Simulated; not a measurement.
Eu3Cl: single-point calculation

The run: single-point calculation of Eu3Cl (slab, 4 atoms in the cell). Method and program: DFT, PBE, dispersion d3bjatm, plane waves, PAW, spin-polarised.

Figures and captions count atoms from 1; the log counts them from 0 in places.

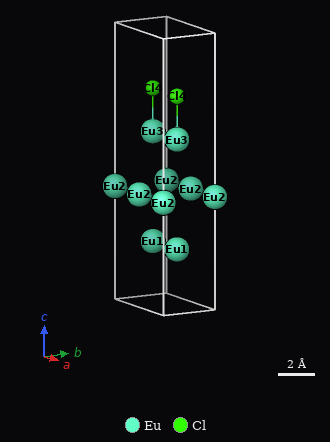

**Figure 1.** The input geometry (ball-and-stick view of the 2 × 1 repeat of the cell, with the vacuum cut short, seen slightly off an axis; atoms are numbered from 1 in the order of the input).

## Input
```yaml
crystal:
  lattice:
    - [3.7975492823, 0.0, 0.0]
    - [-1.2658497608, 3.5803637992, 0.0]
    - [0.0, 0.0, 25.2013720098]
  atoms:
    - { symbol: Eu, position: [0.5, 0.5, 0.337283224], spin: 7.76 }
    - { symbol: Eu, position: [0.0, 0.0, 0.4579965799], spin: 7.72 }
    - { symbol: Eu, position: [0.5, 0.5, 0.5841262912], spin: 7.76 }
    - { symbol: Cl, position: [0.5, 0.5, 0.6813514764], spin: 1.0 }
basis:
  ecutwfc: 420
  ecutrho_ratio: 6
kpoints:
  mp_grid: { grid: [8, 8, 1] }
hamiltonian:
  xc: pbe
  dispersion: d3bjatm
scf:
  occupations: { method: gaussian, width: 0.1 }
  lower_state_search: "off"
output:
  forces: true
  eigenvalues: true
magnetization:
  spin_polarized: true
efield:
  axis: 3
  dipole_correction: true
  ramp_width: 0.04
```

Run on 4 threads of Arm Neoverse V2, 24 GiB of memory available, shared host.

Command:
```bash
dft run input.yaml --threads 4 --pin off --max-ram 10240MiB --backend cpu --events-out ev --progress --plain --runs-dir out
```

## What the program printed
```
Engine: dft, aarch64-unknown-linux-gnu
Pseudopotentials: kind: paw
Pseudopotential: Eu, paw, valence charge 17, recommended cutoff 420 eV (normal), Eu.paw
Pseudopotential: Cl, paw, valence charge 7, recommended cutoff 420 eV (normal), Cl.paw
Functional definition: PBE
  parameter kappa = 0.804
  parameter beta = 0.06672455060314922
  exchange = pbe_x(kappa = kappa, mu = beta*pi^2/3)
  correlation = pbe_c(beta = beta)
Crystal: 4 atoms, lattice volume = 342.653 Å³
Basis set: ecut = 420 eV, 6697 PW (Γ), exchange–correlation on 64×64×432 points (8 copies of the dense FFT grid, shifted against one another)
Bands: 50, of which v1, the nominal top of the filled ones, is band 29 counted from 1 (28 counted from 0)
Symmetry: 4 space group operations
k-points: 21 of 64
Non-local potential: Eu, projectors of the file, l = 0: 3, l = 1: 2, l = 2: 2, l = 3: 3
Non-local potential: Cl, projectors of the file, l = 0: 2, l = 1: 2, l = 2: 2
PAW form: soft (Blöchl's): semilocal exchange-correlation on the pseudo side does not see the compensation charge
PAW one-centre angular grid: Eu, 590 points (default); XC on 64 Gauss nodes
PAW one-centre angular grid: Cl, 110 points (default); XC on 64 Gauss nodes
Initial density: superposition of atomic densities (neutral atoms: chi_scale 0, normalization atom)
Starting moments: Σ|m| = 24.24 μB on 4 of 4 sites
Initial wavefunctions: pseudopotential atomic-orbital guess
Functional: x = pbe(κ = 0.804, μ = 0.2195149727645171), c = pbe(β = 0.06672455060314922)
SCF iter   1: F=—  HF=-27376.360358 eV  |F-HF|=—  |Δ(HF+E_count)|=         —  Δρ=1.81e-1 (↑1.81e-1 ↓1.34e-1)  dr2=1.56e1  dr2_m=7.70e1  M=23.943 μB ∫|m|=23.998 μB  β_m=0.30  ethr=3.10e-3  p=0.000 e·Å  D=1.78e-8 V/Å  ΔV_dip=-0.00 eV  dr2_dipole=4.23e0  V_vac-E_F(+/−)=6.04/6.04 eV  ⟨swp⟩=6.6  Hψ=8643  notcnv=0
efield: sawtooth ramp at fractional position 0.9893 (placed from the atoms, in the widest stretch of the axis that holds none; the zero of the levels goes with the place), width 0.0400; the density the first Hamiltonian is built on has a dipole p = 0.000 e·Å; the dipole correction subtracts the counter field D = 1.78e-8 V/Å, which shifts the + side's vacuum level by -0.00 eV against the − side's; the planar-averaged density in the ramp window peaks in size at 1.3e-7 e/Å³
preconditioner: auto → LDOS  [metal: Δε(μ)=0.010 eV  Ē_g=8.069 eV  σ=0.100 eV  W_gap=0.05  n_scr=54 (ndim 8)  ℏωp=13.2 eV  f_vac=0.504  D(μ)=4.90/eV (n_scr^D=12)]
spin=Collinear: LDOS preconditioning applied to the charge; magnetization (m = ρ↑ − ρ↓) channel mixes plain (no charge-response kernel on spin).
SCF iter   2: F=—  HF=-27377.564961 eV  |F-HF|=—  |Δ(HF+E_count)|=    1.20e0  Δρ=9.77e-2 (↑9.77e-2 ↓9.61e-2)  dr2=2.45e0  dr2_m=2.93e1  M=23.245 μB ∫|m|=23.326 μB  β_m=0.30  ethr=3.10e-3  p=-0.149 e·Å  D=-7.85e-2 V/Å  ΔV_dip=1.98 eV  dr2_dipole=9.03e-1  V_vac-E_F(+/−)=6.38/4.40 eV  ⟨swp⟩=4.2  Hψ=6309  notcnv=0  defer=552  κ⁻¹=1.0e0(r=1)
SCF iter   3: F=—  HF=-27379.143838 eV  |F-HF|=—  |Δ(HF+E_count)|=    1.58e0  Δρ=6.84e-2 (↑6.80e-2 ↓6.84e-2)  dr2=1.97e0  dr2_m=1.44e1  M=22.990 μB ∫|m|=23.099 μB  β_m=0.30  ethr=3.10e-3  p=-0.244 e·Å  D=-1.29e-1 V/Å  ΔV_dip=3.24 eV  dr2_dipole=6.07e-3  V_vac-E_F(+/−)=6.69/3.45 eV  ⟨swp⟩=3.6  Hψ=3876  notcnv=0  defer=108  κ⁻¹=1.3e-1(r=2)
SCF iter   4: F=—  HF=-27380.077829 eV  |F-HF|=—  |Δ(HF+E_count)|=   9.34e-1  Δρ=5.74e-2 (↑5.74e-2 ↓4.90e-2)  dr2=8.82e-1  dr2_m=8.86e0  M=23.039 μB ∫|m|=23.131 μB  β_m=0.30  ethr=3.10e-3  p=-0.245 e·Å  D=-1.30e-1 V/Å  ΔV_dip=3.27 eV  dr2_dipole=3.66e-1  V_vac-E_F(+/−)=6.75/3.49 eV  ⟨swp⟩=2.5  Hψ=3097  notcnv=0  defer=105  κ⁻¹=3.6e-2(r=3)
SCF iter   5: F=—  HF=-27380.750533 eV  |F-HF|=—  |Δ(HF+E_count)|=   6.73e-1  Δρ=4.83e-2 (↑4.83e-2 ↓3.58e-2)  dr2=3.02e1  dr2_m=2.85e0  M=22.191 μB ∫|m|=22.363 μB  β_m=0.30  ethr=1.52e-3  p=-0.350 e·Å  D=-1.85e-1 V/Å  ΔV_dip=4.66 eV  dr2_dipole=8.56e0  V_vac-E_F(+/−)=6.99/2.33 eV  ⟨swp⟩=5.8  Hψ=6065  notcnv=0  defer=126  κ⁻¹=1.8e-3(r=4)
SCF iter   6: F=—  HF=-27380.750090 eV  |F-HF|=—  |Δ(HF+E_count)|=   4.42e-4  Δρ=3.08e-2 (↑2.01e-2 ↓3.08e-2)  dr2=5.47e0  dr2_m=1.53e0  M=22.360 μB ∫|m|=22.499 μB  β_m=0.30  ethr=1.52e-3  p=-0.318 e·Å  D=-1.68e-1 V/Å  ΔV_dip=4.23 eV  dr2_dipole=1.21e0  V_vac-E_F(+/−)=6.92/2.69 eV  ⟨swp⟩=3.8  Hψ=4111  notcnv=0  defer=104  κ⁻¹=1.5e-4(r=5)
SCF iter   7: F=—  HF=-27380.818140 eV  |F-HF|=—  |Δ(HF+E_count)|=   6.80e-2  Δρ=2.68e-2 (↑2.68e-2 ↓2.42e-2)  dr2=9.59e-2  dr2_m=2.04e0  M=22.596 μB ∫|m|=22.707 μB  β_m=0.30  ethr=1.52e-3  p=-0.316 e·Å  D=-1.67e-1 V/Å  ΔV_dip=4.21 eV  dr2_dipole=1.93e-2  V_vac-E_F(+/−)=7.03/2.82 eV  ⟨swp⟩=3.0  Hψ=3414  notcnv=0  defer=106  κ⁻¹=1.3e-4(r=6)
SCF iter   8: F=—  HF=-27380.969898 eV  |F-HF|=—  |Δ(HF+E_count)|=   1.52e-1  Δρ=2.63e-2 (↑2.63e-2 ↓1.68e-2)  dr2=5.34e-1  dr2_m=1.45e0  M=22.609 μB ∫|m|=22.716 μB  β_m=0.30  ethr=1.65e-4  p=-0.319 e·Å  D=-1.69e-1 V/Å  ΔV_dip=4.25 eV  dr2_dipole=1.12e-1  V_vac-E_F(+/−)=7.09/2.84 eV  ⟨swp⟩=2.6  Hψ=3666  notcnv=0  defer=104  κ⁻¹=2.2e-5(r=7)
SCF iter   9: F=—  HF=-27381.000177 eV  |F-HF|=—  |Δ(HF+E_count)|=   3.03e-2  Δρ=1.54e-2 (↑1.54e-2 ↓1.19e-2)  dr2=2.42e-1  dr2_m=5.64e-1  M=22.470 μB ∫|m|=22.584 μB  β_m=1.20  ethr=1.65e-4  p=-0.331 e·Å  D=-1.75e-1 V/Å  ΔV_dip=4.40 eV  dr2_dipole=3.87e-2  V_vac-E_F(+/−)=7.11/2.71 eV  ⟨swp⟩=3.7  Hψ=4239  notcnv=0  defer=123
Mixer restart at iter 9: flushing history
spin-set hold released at iteration 9 (site moments contracting): the magnetisation degrees of freedom join the quasi-Newton model from the next iteration; the mixer history was flushed
SCF iter  10: F=—  HF=-27380.820635 eV  |F-HF|=—  |Δ(HF+E_count)|=   1.80e-1  Δρ=3.92e-3 (↑3.04e-3 ↓3.92e-3)  dr2=3.79e-2  dr2_m=3.61e-2  M=22.322 μB ∫|m|=22.445 μB  β_m=0.30  ethr=1.65e-4  p=-0.331 e·Å  D=-1.75e-1 V/Å  ΔV_dip=4.41 eV  dr2_dipole=9.93e-3  V_vac-E_F(+/−)=7.12/2.70 eV  ⟨swp⟩=3.5  Hψ=5084  notcnv=0  defer=116
density mixer auto → msr1: a metal under ldos (density of states about μ 3.07 of a free-electron gas's, 54 screened modes)
SCF iter  11: F=—  HF=-27380.931479 eV  |F-HF|=—  |Δ(HF+E_count)|=   1.11e-1  Δρ=3.12e-3 (↑1.32e-3 ↓3.12e-3)  dr2=4.66e-2  dr2_m=1.47e-2  M=22.301 μB ∫|m|=22.422 μB  β_m=0.58  ethr=6.54e-5  p=-0.332 e·Å  D=-1.76e-1 V/Å  ΔV_dip=4.42 eV  dr2_dipole=1.13e-2  V_vac-E_F(+/−)=7.12/2.70 eV  ⟨swp⟩=2.5  Hψ=3214  notcnv=0  defer=116
SCF iter  12: F=—  HF=-27381.046313 eV  |F-HF|=—  |Δ(HF+E_count)|=   1.15e-1  Δρ=5.32e-3 (↑5.32e-3 ↓1.83e-3)  dr2=6.23e-2  dr2_m=3.54e-2  M=22.246 μB ∫|m|=22.372 μB  β_m=0.45  ethr=6.54e-5  p=-0.336 e·Å  D=-1.77e-1 V/Å  ΔV_dip=4.47 eV  dr2_dipole=3.86e-3  V_vac-E_F(+/−)=7.15/2.68 eV  ⟨swp⟩=3.8  Hψ=4834  notcnv=0  defer=142
SCF iter  13: F=—  HF=-27381.045096 eV  |F-HF|=—  |Δ(HF+E_count)|=   1.22e-3  Δρ=5.05e-4 (↑5.05e-4 ↓4.61e-4)  dr2=2.10e-4  dr2_m=7.07e-4  M=22.246 μB ∫|m|=22.367 μB  β_m=0.73  ethr=6.54e-5  p=-0.336 e·Å  D=-1.77e-1 V/Å  ΔV_dip=4.47 eV  dr2_dipole=2.74e-5  V_vac-E_F(+/−)=7.14/2.68 eV  ⟨swp⟩=3.3  Hψ=3654  notcnv=0  defer=132
SCF iter  14: F=—  HF=-27381.045644 eV  |F-HF|=—  |Δ(HF+E_count)|=   5.48e-4  Δρ=4.82e-4 (↑4.82e-4 ↓9.97e-5)  dr2=1.02e-3  dr2_m=2.32e-4  M=22.224 μB ∫|m|=22.346 μB  β_m=0.70  ethr=3.63e-7  p=-0.336 e·Å  D=-1.77e-1 V/Å  ΔV_dip=4.47 eV  dr2_dipole=1.49e-4  V_vac-E_F(+/−)=7.14/2.67 eV  ⟨swp⟩=2.6  Hψ=3447  notcnv=0  defer=130
SCF iter  15: F=—  HF=-27381.045681 eV  |F-HF|=—  |Δ(HF+E_count)|=   3.70e-5  Δρ=5.30e-4 (↑5.30e-4 ↓7.49e-5)  dr2=1.32e-3  dr2_m=2.54e-4  M=22.215 μB ∫|m|=22.337 μB  β_m=0.59  ethr=3.63e-7  p=-0.336 e·Å  D=-1.77e-1 V/Å  ΔV_dip=4.47 eV  dr2_dipole=1.86e-4  V_vac-E_F(+/−)=7.14/2.67 eV  ⟨swp⟩=2.0  Hψ=3284  notcnv=0  defer=130
SCF iter  16: F=—  HF=-27381.045659 eV  |F-HF|=—  |Δ(HF+E_count)|=   2.18e-5  Δρ=2.91e-4 (↑2.91e-4 ↓6.29e-5)  dr2=4.56e-4  dr2_m=7.80e-5  M=22.216 μB ∫|m|=22.338 μB  β_m=0.58  ethr=3.63e-7  p=-0.336 e·Å  D=-1.77e-1 V/Å  ΔV_dip=4.47 eV  dr2_dipole=7.86e-5  V_vac-E_F(+/−)=7.14/2.67 eV  ⟨swp⟩=1.7  Hψ=2268  notcnv=0  defer=125
SCF iter  17: F=—  HF=-27381.045702 eV  |F-HF|=—  |Δ(HF+E_count)|=   4.33e-5  Δρ=1.16e-4 (↑1.16e-4 ↓3.44e-5)  dr2=3.35e-5  dr2_m=1.46e-5  M=22.211 μB ∫|m|=22.332 μB  β_m=0.49  ethr=3.63e-7  p=-0.336 e·Å  D=-1.77e-1 V/Å  ΔV_dip=4.47 eV  dr2_dipole=1.69e-6  V_vac-E_F(+/−)=7.14/2.67 eV  ⟨swp⟩=1.8  Hψ=2442  notcnv=0  defer=119
SCF iter  18: F=—  HF=-27381.045764 eV  |F-HF|=—  |Δ(HF+E_count)|=   6.16e-5  Δρ=3.21e-5 (↑3.21e-5 ↓2.81e-5)  dr2=2.62e-6  dr2_m=2.60e-6  M=22.207 μB ∫|m|=22.328 μB  β_m=0.70  ethr=5.77e-8  p=-0.336 e·Å  D=-1.77e-1 V/Å  ΔV_dip=4.47 eV  dr2_dipole=6.49e-7  V_vac-E_F(+/−)=7.14/2.67 eV  ⟨swp⟩=2.0  Hψ=2572  notcnv=0  defer=119
SCF iter  19: F=—  HF=-27381.045778 eV  |F-HF|=—  |Δ(HF+E_count)|=   1.44e-5  Δρ=3.38e-5 (↑3.38e-5 ↓1.78e-5)  dr2=5.34e-6  dr2_m=1.63e-6  M=22.204 μB ∫|m|=22.325 μB  β_m=0.70  ethr=4.51e-9  p=-0.336 e·Å  D=-1.77e-1 V/Å  ΔV_dip=4.47 eV  dr2_dipole=1.45e-6  V_vac-E_F(+/−)=7.14/2.67 eV  ⟨swp⟩=3.0  Hψ=3386  notcnv=0  defer=119
SCF iter  20: F=—  HF=-27381.045789 eV  |F-HF|=—  |Δ(HF+E_count)|=   1.13e-5  Δρ=2.87e-5 (↑2.87e-5 ↓8.19e-6)  dr2=3.23e-6  dr2_m=8.12e-7  M=22.198 μB ∫|m|=22.320 μB  β_m=0.59  ethr=4.51e-9  p=-0.336 e·Å  D=-1.77e-1 V/Å  ΔV_dip=4.47 eV  dr2_dipole=4.93e-7  V_vac-E_F(+/−)=7.14/2.67 eV  ⟨swp⟩=2.9  Hψ=3319  notcnv=0  defer=119
SCF iter  21: F=—  HF=-27381.045790 eV  |F-HF|=—  |Δ(HF+E_count)|=   8.34e-7  Δρ=9.28e-6 (↑9.28e-6 ↓3.44e-6)  dr2=2.94e-7  dr2_m=9.64e-8  M=22.197 μB ∫|m|=22.319 μB  β_m=0.71  ethr=4.51e-9  p=-0.336 e·Å  D=-1.77e-1 V/Å  ΔV_dip=4.47 eV  dr2_dipole=1.35e-8  V_vac-E_F(+/−)=7.14/2.67 eV  ⟨swp⟩=2.0  Hψ=2624  notcnv=0  defer=119
SCF iter  22: F=-27381.045791 eV  HF=-27381.045791 eV  |F-HF|=2.46e-8  |Δ(HF+E_count)|=   3.69e-7  Δρ=3.64e-6 (↑3.64e-6 ↓1.83e-6)  dr2=7.75e-8  dr2_m=1.57e-8  M=22.197 μB ∫|m|=22.318 μB  ethr=1.72e-10  p=-0.336 e·Å  D=-1.77e-1 V/Å  ΔV_dip=4.47 eV  dr2_dipole=4.62e-9  V_vac-E_F(+/−)=7.14/2.67 eV  ⟨swp⟩=17.2  Hψ=14902  notcnv=0
SCF 1 converged in 22 iterations: F = -27381.045791 eV  dr2 = 7.75e-8
  greatest PAW one-centre occupation: 1.001 electrons in one spin orbital (limit 2), on the Eu atom at site 0 (counted from 0), in its partial waves of l = 0
```

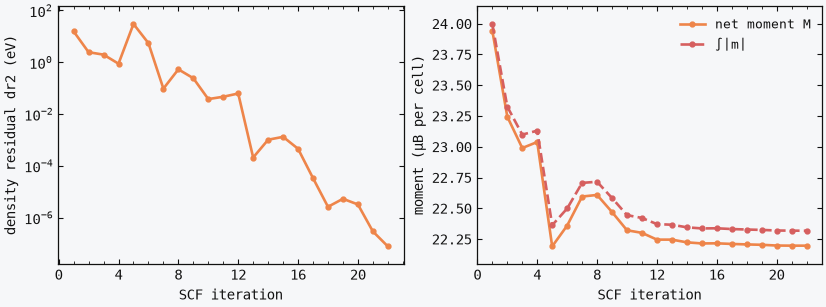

**Figure 2.** Convergence of the self-consistent field: density residual dr2 and magnetic moment against the SCF iteration. The residual falls unevenly and jumps up by a factor of two or more 4 times on the way down. The net moment goes from 23.9 to 22.2 μB per cell.

```
SCF converged after 22 iterations
Magnetization: 22.1966 μB (40.0983 up, 17.9017 down)
Absolute magnetization: 22.3181 μB (∫|ρ↑−ρ↓|, with the PAW one-centre terms)
Spin contamination: 0.0246 ħ² per cell (⟨S²⟩ above its minimum at these occupations)
Per-site moments (μB) at R_I (Å): [(7.099854072628796, 1.546834076490263), (7.1178580847145545, 1.546834076490263), (6.585066648881256, 1.0107108251405967), (-0.04640082402326025, 1.0107108251405967)]
Free energy (F): -27381.045791 eV
Harris-Foulkes:  -27381.045791 eV  (|F-HF|=2.46e-8)
Internal energy: -27381.023877 eV  (E = F + TS)
E sigma→0 (E₀):  -27381.034834 eV
Entropy (-TS):   -0.021913 eV (-5.478 meV/atom)
Fermi energy:    0.727253 eV
Dipole field:    D = -0.177507 V/Å  (p = -0.336131 e·Å, saw-weighted, corrected)
Work function:   Φ+ = 7.1396 eV   Φ− = 2.6662 eV
Levels:          The Fermi level and band energies are counted from a zero that moves with the ramp; work functions are not
--- Per-component energies (eV) ---
  E_band       = -597.940824
  E_kinetic    = 1214.251512
  E_local      = -38898.955201  (includes V_loc(G=0)·N_el)
  E_nonlocal   = 1447.383955
  E_hartree    = 18517.642586
  E_xc         = -637.240646
  E_vxc        = -728.350348  (∫ρ·V_xc dr)
  E_paw        = -19821.868366  (= ΣΔE_a)
  E_vpaw       = -661.709520  (= ΣTr[D̂ρ^β])
  E_aug_tail   = 0.000016  (compensation charges beyond the density's cutoff)
  E_efield     = 0.029833  (sawtooth field / dipole correction)
  E_vefield    = -5.849903  (∫n·V_field dr)
  E_ewald      = 10798.476596
  E_disp       = -0.744162  (pairwise vdW)
  E_smearing   = -0.021913  (= −TS)
  E_closure    = -0.000000  (closes the sum)
  Σ components = -27381.045791   (vs F -27381.045791, Δ=0.00e0)
--- Forces (eV/Å), atoms counted from 1 ---
  atom   1  Eu     0.00000000     0.00000000     0.05777131
  atom   2  Eu     0.00000000     0.00000000     0.01342850
  atom   3  Eu     0.00000000     0.00000000    -0.02643913
  atom   4  Cl     0.00000000     0.00000000    -0.04481847
  max |Σ_I F_I| component: 5.78e-5 eV/Å
--- Band table (eV; the first three rows and the last of 42) ---
  k-point 0 ↑: bands = ["-41.0580", "-40.8843", "-40.5879", "-19.9735", "-19.7001", "-19.6594", "-19.6405", "-19.5321", "-19.4619", "-19.4231", "-19.2686", "-19.2291", "-12.8969", "-3.3396", "-2.3576", "-1.5992", "-1.1623", "-0.7254", "-0.5270", "0.1106", "0.1241", "0.1465", "0.1511", "0.1698", "0.2015", "0.2347", "0.2358", "0.2516", "0.2736", "0.2786", "0.2872", "0.3061", "0.3258", "0.3340", "0.4008", "0.4314", "0.4646", "0.4767", "0.5229", "0.5716", "0.9067", "1.2591", "1.7653", "1.8284", "2.3069", "2.3201", "2.9964", "3.4598", "3.8353", "4.0030"]
  k-point 1 ↑: bands = ["-41.0554", "-40.8818", "-40.5854", "-19.9643", "-19.7427", "-19.6613", "-19.6438", "-19.5624", "-19.4823", "-19.4189", "-19.3016", "-19.2448", "-12.8762", "-3.0895", "-2.1785", "-1.4915", "-1.0110", "-0.8099", "-0.5927", "0.1121", "0.1251", "0.1427", "0.1605", "0.1763", "0.2007", "0.2305", "0.2345", "0.2454", "0.2713", "0.2727", "0.2870", "0.2906", "0.3032", "0.3375", "0.4041", "0.4329", "0.4440", "0.4666", "0.5256", "0.5603", "0.9575", "1.2564", "1.6594", "1.8007", "2.1922", "2.4521", "2.9640", "3.5506", "3.7612", "3.9015"]
  k-point 2 ↑: bands = ["-41.0490", "-40.8758", "-40.5792", "-19.9455", "-19.8487", "-19.6973", "-19.6527", "-19.6202", "-19.5023", "-19.4171", "-19.4016", "-19.2527", "-12.8253", "-2.4407", "-1.8418", "-1.3982", "-1.1258", "-0.6408", "-0.3171", "0.1141", "0.1277", "0.1472", "0.1774", "0.1897", "0.1955", "0.2199", "0.2282", "0.2363", "0.2520", "0.2713", "0.2803", "0.2886", "0.3024", "0.3506", "0.3998", "0.4080", "0.4405", "0.4538", "0.5280", "0.5481", "0.9689", "1.1217", "1.5066", "1.5926", "1.8486", "2.6667", "3.0113", "3.8247", "3.9494", "4.1317"]
  k-point 20 ↓: bands = ["-37.8595", "-37.6944", "-37.4652", "-17.6910", "-17.4900", "-17.4893", "-17.4883", "-17.2989", "-17.2948", "-17.2814", "-17.1216", "-17.0829", "-12.5625", "-1.8983", "-1.4327", "-1.2208", "0.2724", "0.7121", "0.8234", "1.1657", "1.6946", "2.5370", "2.7627", "3.6396", "3.8088", "4.0619", "4.6028", "4.6294", "4.6763", "4.7353", "4.7806", "4.7827", "4.7972", "4.8341", "4.9094", "5.0152", "5.0620", "5.0760", "5.0920", "5.0955", "5.1140", "5.1301", "5.1809", "5.1996", "5.2079", "5.2575", "5.3333", "5.4740", "6.1209", "6.1387"]
```

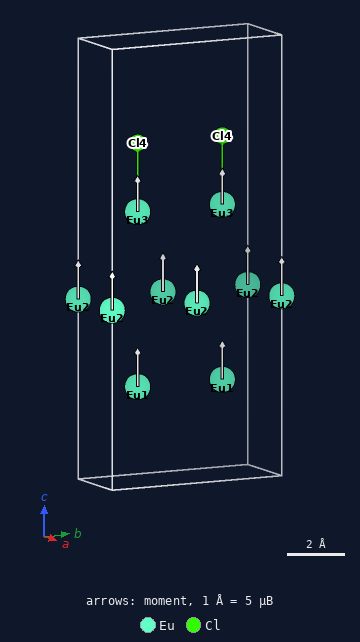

**Figure 3.** Magnetic moments of the sites as white arrows (ball-and-stick view of the 1 × 2 repeat of the cell, with the vacuum cut short, seen slightly off an axis; atoms are numbered from 1 in the order of the input); small moments hardly show. The run is collinear, so the axis drawn is arbitrary. Site moments: Eu2 (7.12 μB); Eu1 (7.10 μB); Eu3 (6.59 μB). They are counted near the atoms and needn't add up to the moment of the cell.

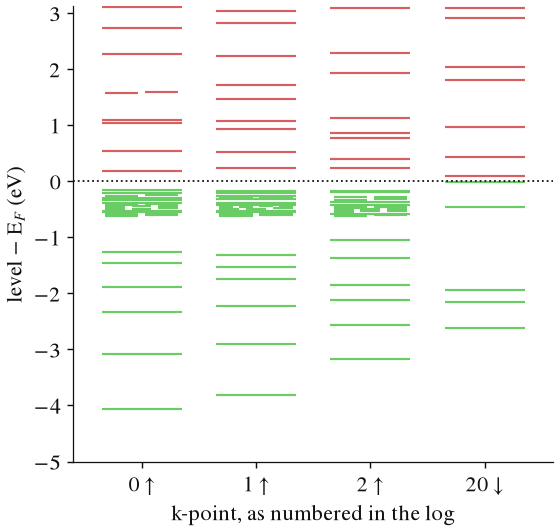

**Figure 4.** Kohn–Sham levels near the Fermi level (dotted) at the few k-points that the log prints; levels within 0.02 eV of each other stand side by side. The system is metallic on the full mesh.

## Key numbers

```csv
quantity,value
outcome,converged
electrons treated,58
free energy,−27381.0458 eV
Fermi energy,0.727 eV
gap on the k-point mesh,none (metallic)
net moment of the cell,22.20 μB
integrated absolute moment,22.32 μB
largest force (length of the vector),0.058 eV/Å
wall time,27 s (CPU time 1.7 min)
peak memory,1.1 GiB
```

Settings chosen away from the usual ones: hamiltonian.dispersion set to d3bjatm; basis.ecutrho_ratio set to 6.
